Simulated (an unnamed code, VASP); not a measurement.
## Cross-check of SiGe between VASP and the unnamed code

Wanted: the spread between two codes on one cell, functional and k mesh. The cell is generated by rule, not measured, and may not be a known phase. The cell is taken from a series of runs on this material, whose earlier steps may have relaxed or scaled it; both programs get it as it stands.

Calculated with the unnamed code; plane waves, with VASP 6.6.1 beside it; relaxation of cell and atoms at r2SCAN.

The structure was built from a prototype and need not be the compound's stable phase.

## Step 1: Set-up

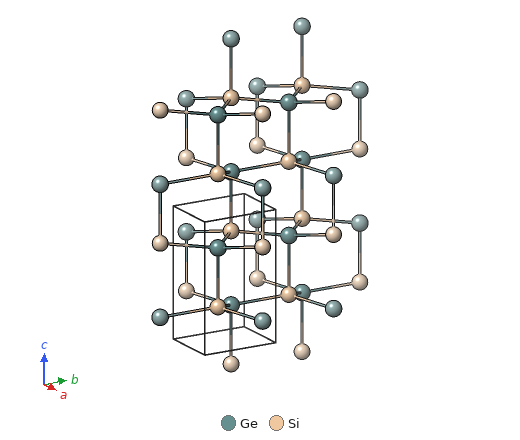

The starting structure, seen slightly off an axis (germanium teal, silicon light orange). 1×2×2 cells are drawn. Some periodic images of atoms are drawn too.

Structure file:

```cif
data_structure
_symmetry_space_group_name_H-M 'P6_3mc'
_symmetry_Int_Tables_number 186
_cell_length_a 4.2174
_cell_length_b 4.2174
_cell_length_c 5.4161
_cell_angle_alpha 90.000
_cell_angle_beta 90.000
_cell_angle_gamma 120.000
_cell_volume 83.43
loop_
_atom_site_label
_atom_site_type_symbol
_atom_site_symmetry_multiplicity
_atom_site_Wyckoff_symbol
_atom_site_fract_x
_atom_site_fract_y
_atom_site_fract_z
_atom_site_occupancy
Ge1 Ge 2 b 0.33333 0.66667 0.23429 1
Si1 Si 2 b 0.66667 0.33333 0.29062 1
```

## Step 2: unnamed code: relaxation of cell and atoms, r2SCAN

The unnamed code runs on its default PAW (the set named soft_2) files.

The relaxed volume is the usual yardstick between codes: its relative difference is about their pressure difference at one cell divided by the bulk modulus.

input.yaml

```yaml
crystal:
  lattice:
    - [4.217439219, -3.0808e-06, 0.0]
    - [-2.1087169415, 3.652411043, 0.0]
    - [0.0, 0.0, 5.4161343387]
  atoms:
    - { symbol: Ge, position: [0.3333333333, 0.6666666667, 0.2342930581] }
    - { symbol: Ge, position: [0.6666666667, 0.3333333333, 0.7342930581] }
    - { symbol: Si, position: [0.6666666667, 0.3333333333, 0.2906193765] }
    - { symbol: Si, position: [0.3333333333, 0.6666666667, 0.7906193765] }
kpoints:
  mp_grid: { grid: [12, 12, 8] }
hamiltonian:
  xc: r2scan
scf:
  occupations: { method: methfessel_paxton, width: 0.2 }
output:
  forces: true
  stress: true
  eigenvalues: true
relax:
  adjacent_minimum: "off"
  f_tol: 0.002
  max_steps: 120
  cell: { stress_tol: 0.03 }
```

Command:

```sh
$ dft run input.yaml --threads 4 --pin off --max-ram 7168MiB --backend cpu --events-out ev --progress --plain --runs-dir out
```

Numbers of over 12 decimals in the logs are rounded to 6 here.

The log of the run:

```text
Engine: dft, aarch64-unknown-linux-gnu
Pseudopotentials: kind: paw
Pseudopotential: Ge, paw, valence charge 14, recommended cutoff 500 eV (meta_gga), Ge.paw
Pseudopotential: Si, paw, valence charge 4, recommended cutoff 500 eV (meta_gga), Si.paw
Functional definition: r2SCAN
  parameter k0 = 0.174
  parameter k1 = 0.065
  parameter a1 = 4.9479
  exchange = r2scan_x(k0 = k0, k1 = k1, a1 = a1)
  correlation = r2scan_c
Crystal: 4 atoms, lattice volume = 83.429 Å³
Basis set: ecut = 500 eV, 2149 PW (Γ), exchange–correlation on 128×128×160 points (64 copies of the dense FFT grid, shifted against one another)
Bands: 22, of which v1, the nominal top of the filled ones, is band 18 counted from 1 (17 counted from 0)
Symmetry: 12 space group operations
Space group: P63mc (ITA 186), of the structure as read, at distance tolerance 4.4e-5 Å
k-points: 95 of 1152 (time reversal used)
Non-local potential: Ge, projectors of the file, l = 0: 2, l = 1: 2, l = 2: 3, l = 3: 1
Non-local potential: Si, projectors of the file, l = 0: 2, l = 1: 2, l = 2: 2
PAW form: soft (Blöchl's): semilocal exchange-correlation on the pseudo side does not see the compensation charge
PAW frozen core: Ge, regenerated for the run's functional (the file was generated under x = pbe(κ = 0.804, μ = 0.219515), c = pbe(β = 0.066725))
PAW frozen core: Si, regenerated for the run's functional (the file was generated under x = pbe(κ = 0.804, μ = 0.219515), c = pbe(β = 0.066725))
PAW one-centre angular grid: Ge, 590 points (default); XC on 160 Gauss nodes
PAW one-centre angular grid: Si, 302 points (default); XC on 160 Gauss nodes
Initial density: superposition of atomic densities (neutral atoms: chi_scale 0, normalization atom), corrected by the library's trained network
Initial wavefunctions: pseudopotential atomic-orbital guess
Functional: x = r2scan, c = r2scan; τ floored in thin density (d = 2e-4 eV/Å³)
SCF iter   1: F=—  HF=-9882.122758 eV  |F-HF|=—  |Δ(HF+E_count)|=         —  Δρ=7.17e-3  dr2=4.47e-2  dr2_τ=1.18e-2  ethr=1.77e-3  ⟨swp⟩=5.3  Hψ=9490  notcnv=0
preconditioner: auto → LDOS  [metal: Δε(μ)=0.025 eV  Ē_g=8.221 eV  σ=0.200 eV  W_gap=0.11  n_scr=22 (ndim 8)  ℏωp=16.3 eV  f_vac=0.024  D(μ)=2.52/eV (n_scr^D=22)  β→1.0]
SCF iter   2: F=—  HF=-9882.153548 eV  |F-HF|=—  |Δ(HF+E_count)|=   3.08e-2  S|Δr|=    0.00e0  Δρ=4.44e-3  dr2=9.37e-3  dr2_τ=1.12e-4  ethr=1.24e-4  ⟨swp⟩=2.0  Hψ=4940  notcnv=0
SCF iter   3: F=—  HF=-9882.141958 eV  |F-HF|=—  |Δ(HF+E_count)|=   1.16e-2  S|Δr|=    0.00e0  Δρ=1.26e-3  dr2=1.33e-3  dr2_τ=1.53e-5  ethr=2.60e-5  ⟨swp⟩=2.0  Hψ=3813  notcnv=0
SCF iter   4: F=—  HF=-9882.141624 eV  |F-HF|=—  |Δ(HF+E_count)|=   3.34e-4  S|Δr|=    0.00e0  Δρ=3.95e-4  dr2=1.59e-4  dr2_τ=1.00e-6  ethr=3.70e-6  ⟨swp⟩=2.0  Hψ=3810  notcnv=0
SCF iter   5: F=—  HF=-9882.141638 eV  |F-HF|=—  |Δ(HF+E_count)|=   1.39e-5  S|Δr|=    0.00e0  Δρ=1.25e-4  dr2=1.62e-5  dr2_τ=1.59e-7  ethr=4.41e-7  ⟨swp⟩=2.1  Hψ=3022  notcnv=0
SCF iter   6: F=—  HF=-9882.141636 eV  |F-HF|=—  |Δ(HF+E_count)|=   1.52e-6  S|Δr|=    0.00e0  Δρ=1.94e-5  dr2=2.51e-7  dr2_τ=5.51e-9  ethr=4.51e-8  ⟨swp⟩=2.6  Hψ=3888  notcnv=0
SCF iter   7: F=-9882.141636 eV  HF=-9882.141636 eV  |F-HF|=1.40e-8  |Δ(HF+E_count)|=   1.73e-7  S|Δr|=    0.00e0  Δρ=3.89e-6  dr2=8.86e-9  dr2_τ=2.38e-10  ethr=2.78e-10  ⟨swp⟩=5.6  Hψ=8998  notcnv=0
SCF 1 converged in 7 iterations: F = -9882.141636 eV  dr2 = 8.86e-9
  greatest PAW one-centre occupation: 0.998 electrons in one spin orbital (limit 2), on the Ge atom at site 0 (counted from 0), in its partial waves of l = 2
relax step   1: F+E_penalty+E_count = -9882.14163621 eV  Δ(F+E_penalty+E_count) = +0.000e0 eV  max|allowed force component| = 6.913e-2 eV/Å  Δτ_max = 0.0000 Å  P = +1.567 GPa  Ω = 83.429 Å³  (7 SCF iters, dr2 threshold 1.00e-7 eV, accepted)
[...]
relax step   8: F+E_penalty+E_count = -9883.83460194 eV  Δ(F+E_penalty+E_count) = -2.181e-3 eV  max|allowed force component| = 8.752e-4 eV/Å  Δτ_max = 0.0000 Å  P = +0.031 GPa  Ω = 85.171 Å³  stress off target by 9.42e-2 GPa  SCF on the basis re-selected at this cell (its energy is not comparable with the rows above)  (7 SCF iters)
[...]
relax step   9: F+E_penalty+E_count = -9883.83460901 eV  Δ(F+E_penalty+E_count) = -7.069e-6 eV  max|allowed force component| = 5.054e-5 eV/Å  Δτ_max = 0.0002 Å  P = +0.002 GPa  Ω = 85.200 Å³  energy of the carried Pulay correction = -5.468e-6 eV  (4 SCF iters, dr2 threshold 2.22e-8 eV, accepted)
[...]
relax step  10: F+E_penalty+E_count = -9883.83461508 eV  Δ(F+E_penalty+E_count) = -6.068e-6 eV  max|allowed force component| = 5.140e-5 eV/Å  Δτ_max = 0.0000 Å  P = +0.002 GPa  Ω = 85.200 Å³  stress off target by 5.79e-3 GPa  SCF on the basis re-selected at this cell (its energy is not comparable with the rows above)  (5 SCF iters)
basis re-selected at this cell: Δ(F+E_penalty+E_count) = -6.068e-6 eV, ΔP = +0.000 GPa vs the last step (what re-selecting the basis moved, of the pressure what is left beyond the Pulay correction that the steps carried, after the strain that the cell walked since its last selection, with what the two solves' SCF thresholds leave and, on support functions, any second-order correction that the steps lacked; it is no m [...]
SCF converged after 5 iterations
Stability not checked: this state was not tested for a lower state beside it, because cold or Methfessel-Paxton smearing, or corrected tetrahedra, fill the levels in a way that the test cannot read (fill_not_monotonic; see scf.lower_state_search)
Free energy (F): -9883.834615 eV
Harris-Foulkes:  -9883.834615 eV  (|F-HF|=1.27e-11)
Internal energy: -9883.834865 eV  (E = F + TS)
E sigma→0 (E₀):  -9883.834678 eV
Entropy (-TS):   0.000250 eV (0.063 meV/atom)
Fermi energy:    7.832142 eV
Step filling:    the computed levels leave a gap of 0.6625 eV = 3.3 smearing widths at the electron count; against every level under it full and every level over it empty, smearing changes F+E_penalty+E_count by +0.032 meV and its σ→0 estimate by -0.030 meV
--- Per-component energies (eV) ---
  E_band       = -322.864369
  E_kinetic    = 303.075248
  E_local      = -5305.632721  (includes V_loc(G=0)·N_el)
  E_nonlocal   = 890.627319
  E_hartree    = 2335.554149
  E_xc         = -241.396275
  E_vxc        = -235.561476  (∫ρ·V_xc dr)
  E_paw        = -5108.014692  (= ΣΔE_a)
  E_vpaw       = -657.994319  (= ΣTr[D̂ρ^β])
  E_aug_tail   = 0.000037  (compensation charges beyond the density's cutoff)
  E_vtau       = 11.513126  (kinetic-family band-sum trace: ∫τ·v_τ [+ j·A + Jᵃ·Aᵃ] dr)
  E_ewald      = -2755.723532
  E_core_change = -2.324397  (= ΣΔE_core)
  E_smearing   = 0.000250  (= −TS)
  E_closure    = -0.000000  (closes the sum)
  Σ components = -9883.834615   (vs F -9883.834615, Δ=0.00e0)
--- Forces (eV/Å), atoms counted from 1 ---
  atom   1  Ge     0.00000000     0.00000000     0.00005207
  atom   2  Ge     0.00000000    -0.00000000     0.00005207
  atom   3  Si     0.00000000     0.00000000    -0.00005072
  atom   4  Si    -0.00000000    -0.00000000    -0.00005072
  max |Σ_I F_I| component: 2.69e-6 eV/Å
--- Stress (GPa, compression-positive) ---
       -0.000264      -0.000000      -0.000000
       -0.000000      -0.000264       0.000000
        0.000000       0.000000       0.005789
  P = ⅓ Tr σ = 0.0018 GPa (0.018 kbar)
--- Band table (eV; the first three rows and the last of 95) ---
  k-point 0: bands = [... 14 lower, 5.9140, 7.2358, 7.5715, 7.5715, 8.3606, 9.4968, 9.8047, 9.8047]
  k-point 1: bands = [... 14 lower, 5.9570, 6.5484, 7.4642, 7.4642, 8.4127, 9.9072, 9.9072, 10.1659]
  k-point 2: bands = [... 14 lower, 6.0841, 6.0841, 7.2002, 7.2002, 8.5675, 9.9942, 10.1676, 10.1676]
  k-point 94: bands = [... 14 lower, 2.9049, 2.9049, 5.3527, 5.3527, 9.2471, 9.2471, 11.6621, 11.6621]
--- Relaxed structure (8 steps of the walk, 8 accepted, 2 SCFs on fresh bases) ---
  F+E_penalty+E_count = -9883.83461508 eV   max|allowed force component| = 5.140e-5 eV/Å   (the final SCF, on the basis selected at the relaxed cell)
  cell:  # Å, volume = 85.1995 Å³
    - [3.903975, -2.8517896865786726e-6, 0]
    - [-1.951985, 3.380943, 0]
    - [0, 0, 6.454944]
  atoms:
    - { symbol: Ge, position: [0.333333, 0.666667, 0.199423] }
    - { symbol: Ge, position: [0.666667, 0.333333, 0.699423] }
    - { symbol: Si, position: [0.666667, 0.333333, 0.325489] }
    - { symbol: Si, position: [0.333333, 0.666667, 0.825489] }
```

The job ended after 86 s (4 threads of Arm Neoverse V2, shared host; peak memory 0.63 GiB).

(Part 1 of 2 ends here.)

[Lines on the potential files, build, host, timing and source positions are cut from VASP's logs without a mark.]

[Logs are printed without paths, hosts, clocks, repeated set-up lines and the standing remarks that a program may print on its own settings, such as how far it seeks lower states.]

[Hosts, paths, dates, database ids (printed as entryN), source tags and the programs' standing remarks are cut or masked in the printed files.]
